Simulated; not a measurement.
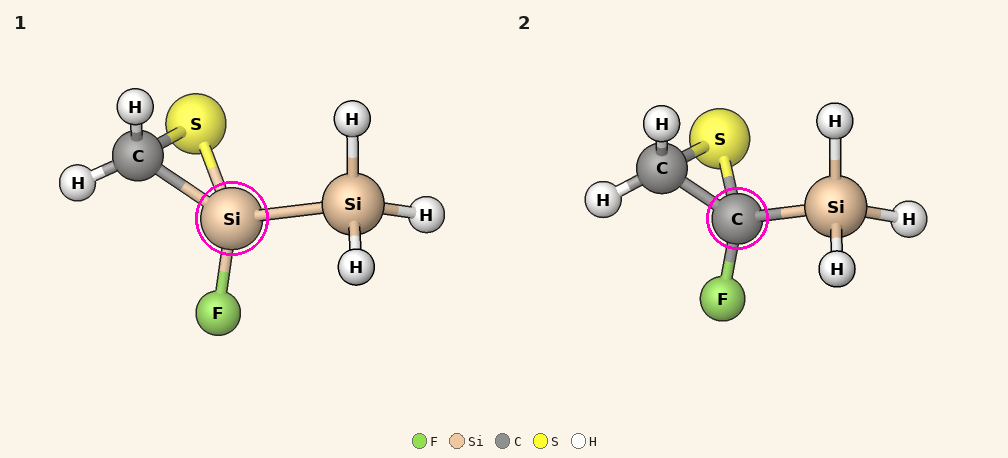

2 molecules with one skeleton, seen from the same side and at one scale; the atom that differs is circled. Each species is neutral and a spin singlet. Computed geometries: PBE0-D4/def2-TZVP optimisations, one conformation each. Properties computed with an electronic-structure code.

One atom differs, called X below: Si in panel 1, C in panel 2. Their formulas are CH5FSSi2 (`F[Si@]1([SiH3])CS1`), C2H5FSSi (`F[C@]1([SiH3])CS1`).

**In which is the length of X–C larger (PBE0-D4/def2-TZVP)?**

In panel 1 (X = Si).

**In which is the length of X–S larger (PBE0-D4/def2-TZVP)?**

In panel 1 (X = Si).

Give the values. With PBE0-D4/def2-TZVP: length of X–C (Å), length of X–F (Å), length of X–S (Å), length of X–Si (Å), angle C–X–S (°). With PBE0-D4/def2-QZVPP: HOMO energy (Kohn–Sham orbital) (eV), HOMO–LUMO gap (eV). With ωB97M-V/def2-TZVPP: dipole moment (D).

```tsv
quantity	1 (Si)	2 (C)	2 − 1
length of X–C (Å)	1.833	1.477	−0.356
length of X–F (Å)	1.597	1.368	−0.229
length of X–S (Å)	2.075	1.805	−0.270
length of X–Si (Å)	2.323	1.885	−0.438
angle C–X–S (°)	57.0	65.9	+8.9
HOMO energy (Kohn–Sham orbital) (eV)	−7.25	−7.14	+0.11
HOMO–LUMO gap (eV)	6.54	6.73	+0.19
dipole moment (D)	1.97	1.77	−0.20
```

Wall times with 10 atoms in the input: wB97M-V/def2-TZVPP single point (2 runs), 7 to 12 s each; PBE0-D4/def2-QZVPP single point (2 runs), 8 to 21 s each; PBE0-D4/def2-TZVP relaxation (2 runs), 21 to 23 s each. They ran on 4 threads of Intel Xeon 6975P-C (where recorded). This isn't a like-for-like benchmark. Some hosts were shared with other jobs. The program was a development build.
